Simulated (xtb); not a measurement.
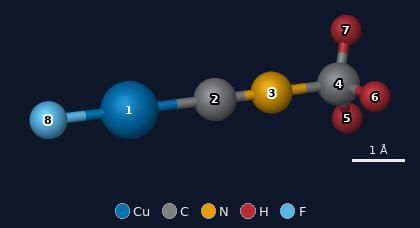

**Figure 1.** The input geometry (ball-and-stick view, seen at a tilt; atoms are numbered from 1 in the order of the input). Sticks mark near contacts. Bond lengths as drawn: Cu–F 1.67 Å, C–Cu 1.77 Å, C–H 1.09 Å and C–N 1.17 to 1.39 Å.

# Energy and gradient calculation, with input and output: C2H3CuFN

C2H3CuFN (Cu(CNMe)F), SMILES C[N+]#[C-]->[Cu][F], computed with GFN-FF (xtb 6.7.1).

The geometry comes from this level: GFN2-xTB.

### Input file (start.xyz)
```
8

Cu    -0.00786     0.01341    -2.67555
C     -0.00298     0.00759    -0.90698
N      0.00617    -0.00251     0.25806
C      0.00431    -0.00783     1.64571
H      0.28669     0.98016     2.01342
H      0.71978    -0.74875     2.00725
H     -0.99413    -0.25969     2.00725
F     -0.01198     0.01763    -4.34916
```

Machine: 1 thread of AMD EPYC (Zen 3), 64 GiB of memory available, shared host.

Launched with:
```bash
xtb start.xyz --gff --grad > start.out 2> xtb.err
```

### What the program printed
```
* xtb version 6.7.1
   ID    Z sym.   atoms
    1   29 Cu     1
    2    6 C      2, 4
    3    7 N      3
    4    1 H      5-7
    5    9 F      8

           -------------------------------------------------
          |                Calculation Setup                |
           -------------------------------------------------

          program call               : xtb start.xyz --gff --grad
          coordinate file            : start.xyz
          omp threads                :                     1

          ==================== Thresholds ====================
          CN  :   150.00000
          rep :   500.00000
          disp:  2500.00000
          HB1 :   250.00000
          HB2 :   450.00000

          Pauling EN used:
          Z : 1  EN :  2.20
          Z : 6  EN :  2.55
          Z : 7  EN :  3.04
          Z : 9  EN :  3.98
          Z :29  EN :  1.90
          electric field strengths (au): 0.000

           -------------------------------------------------
          |           Force Field Initialization            |
           -------------------------------------------------

          distances ...
          ----------------------------------------
          generating topology and atomic info file ...
          pair mat ...
          computing topology distances matrix with Floyd-Warshall algo ...
          making topology EEQ charges ...
          #fragments for EEQ constrain: 1
          ----------------------------------------
          generating topology and atomic info file ...
          pair mat ...
          computing topology distances matrix with Floyd-Warshall algo ...
          making topology EEQ charges ...
          #fragments for EEQ constrain: 1
          rings ...
          # BATM   18
          # H in HB   3

  atom   neighbors  erfCN metchar sp-hybrid imet pi  qest     coordinates
    1  Cu      2    1.92   0.01         2    2    0   0.266   -0.014853    0.025341   -5.056057
    2  C       2    1.92   0.00         1    0    1   0.029   -0.005631    0.014343   -1.713944
    3  N       2    1.93   0.00         1    0    1  -0.193    0.011660   -0.004743    0.487663
    4  C       4    3.49   0.00         3    0    0  -0.006    0.008145   -0.014797    3.109941
    5  H       1    0.97   0.00         0    0    0   0.069    0.541766    1.852234    3.804812
    6  H       1    0.97   0.00         0    0    0   0.069    1.360187   -1.414932    3.793153
    7  H       1    0.97   0.00         0    0    0   0.069   -1.878633   -0.490743    3.793153
    8  F       1    0.97   0.00         0    0    0  -0.302   -0.022639    0.033316   -8.218721

          #atoms :   8
          #bonds :   7
          #angl  :   9
          #tors  :   0
          #nmol  :   1
          #optfrag :   1
           -------------------------------------------------
          |                   G F N - F F                   |
          |          A general generic force-field          |
          |                  Version 1.0.3                  |
           -------------------------------------------------
          Number of HB bonds (bound hydrogen)     54
          Number of HB bonds (unbound hydrogen)   0
          Number of XB bonds                      0

 E+G (total)                   0 d,  0 h,  0 min,  0.000 sec
 distance/D3 list               ...        0 min,  0.000 sec (  1.217%)
 non bonded repulsion           ...        0 min,  0.000 sec ( 22.008%)
 dCN                            ...        0 min,  0.000 sec (  3.350%)
 EEQ energy and q               ...        0 min,  0.000 sec ( 10.550%)
 D3                             ...        0 min,  0.000 sec ( 15.075%)
 EEQ gradient                   ...        0 min,  0.000 sec (  3.189%)
 bonds                          ...        0 min,  0.000 sec (  9.804%)
 bend and torsion               ...        0 min,  0.000 sec (  4.743%)
 bonded ATM                     ...        0 min,  0.000 sec (  5.826%)
 HB/XB (incl list setup)        ...        0 min,  0.000 sec ( 11.919%)

         :::::::::::::::::::::::::::::::::::::::::::::::::::::
         ::                     SUMMARY                     ::
         :::::::::::::::::::::::::::::::::::::::::::::::::::::
         :: total energy              -1.352441194151 Eh    ::
         :: gradient norm              0.078940974955 Eh/a0 ::
         ::.................................................::
         :: bond energy               -1.369009218892 Eh    ::
         :: angle energy               0.000038795734 Eh    ::
         :: torsion energy             0.000000000000 Eh    ::
         :: repulsion energy           0.062125545146 Eh    ::
         :: electrostat energy        -0.043671865360 Eh    ::
         :: dispersion energy         -0.002795806815 Eh    ::
         :: HB energy                  0.000000000000 Eh    ::
         :: XB energy                  0.000000000000 Eh    ::
         :: bonded atm energy          0.000871356036 Eh    ::
         :: external energy            0.000000000000 Eh    ::
         :: add. restraining           0.000000000000 Eh    ::
         :: total charge              -0.000000000000 e     ::
         :::::::::::::::::::::::::::::::::::::::::::::::::::::

           -------------------------------------------------
          |                Property Printout                |
           -------------------------------------------------

molecular dipole:
                 x           y           z       tot (Debye)
 q only:        0.001      -0.005       1.681       4.273

           -------------------------------------------------
          | TOTAL ENERGY               -1.352441194151 Eh   |
          | GRADIENT NORM               0.078940974955 Eh/α |
           -------------------------------------------------
########################################################################
[WARNING] Runtime exception occurred
-1- gfnff_setup: Could not read topology file.
########################################################################

------------------------------------------------------------------------
------------------------------------------------------------------------
 total:
 *  cpu-time:     0 d,  0 h,  0 min,  0.005 sec
 * ratio c/w:     0.999 speedup
 SCF:
 *  cpu-time:     0 d,  0 h,  0 min,  0.001 sec
 * ratio c/w:     0.995 speedup
```

### Standard error
```
normal termination of xtb
```

### Results in brief

| quantity | value |
| --- | --- |
| outcome | converged |
| total energy | −1.352441 hartree |
| dispersion energy | −0.002796 hartree |
| largest force | 2.631 eV/Å |
| dipole moment | 4.27 D |
| peak memory | 0.069 GiB |
